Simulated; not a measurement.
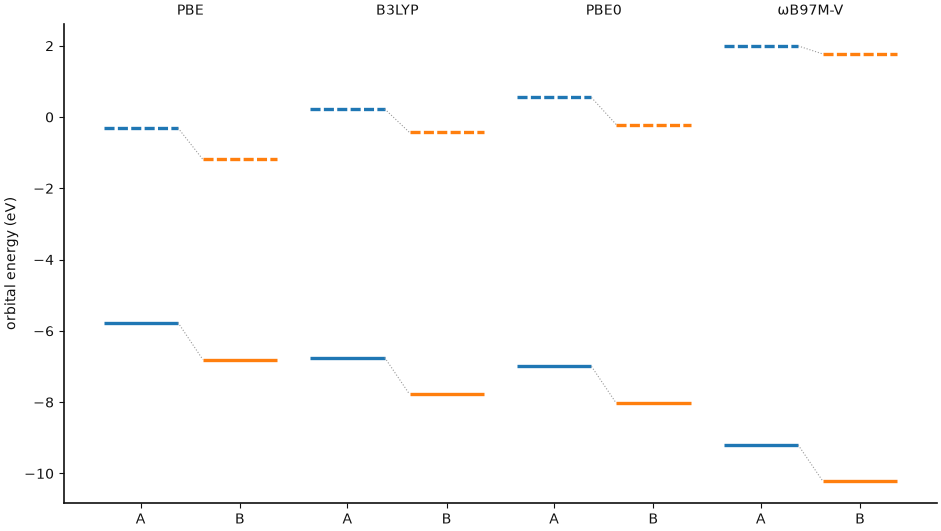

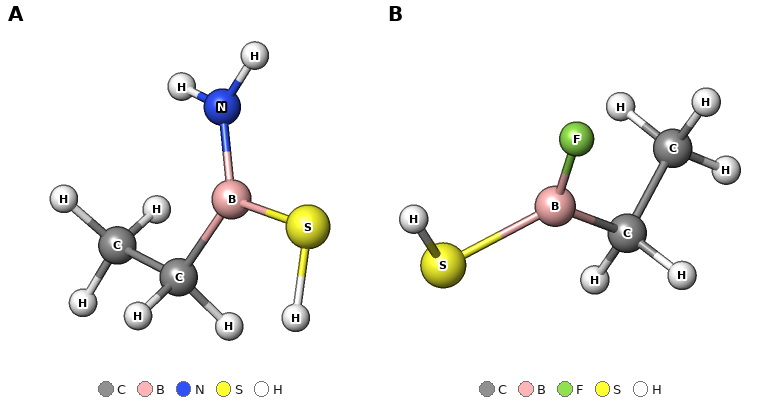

One change: A, C₂H₈BNS (SMILES CCB(N)S), becomes B, C₂H₆BFS (SMILES CCB(F)S). NH₂ on B is replaced by F. HOMO (solid) and LUMO (dashed) computed in def2-TZVPP at PBE0-D4/def2-TZVP geometries, both minima by their frequencies, gas phase. Empty levels above zero depend strongly on the basis.

**What does the change do to HOMO and LUMO?**

PBE: the HOMO falls by 1.04 eV, the LUMO falls by 0.88 eV, and the separation goes from 5.46 to 5.62 eV. B3LYP: the HOMO falls by 1.03 eV, the LUMO falls by 0.66 eV, and the separation goes from 6.97 to 7.34 eV. PBE0: the HOMO falls by 1.03 eV, the LUMO falls by 0.76 eV, and the separation goes from 7.54 to 7.82 eV. ωB97M-V: the HOMO falls by 1.02 eV, the LUMO falls by 0.23 eV, and the separation goes from 11.20 to 11.99 eV.

**Do the functionals agree on the effect?**

They agree on the direction for both levels; the HOMO shift lies between −1.04 and −1.02 eV and the LUMO shift between −0.88 and −0.23 eV, while the separations themselves differ by up to 6.4 eV between functionals.

Caveats: one conformer of each flexible molecule.
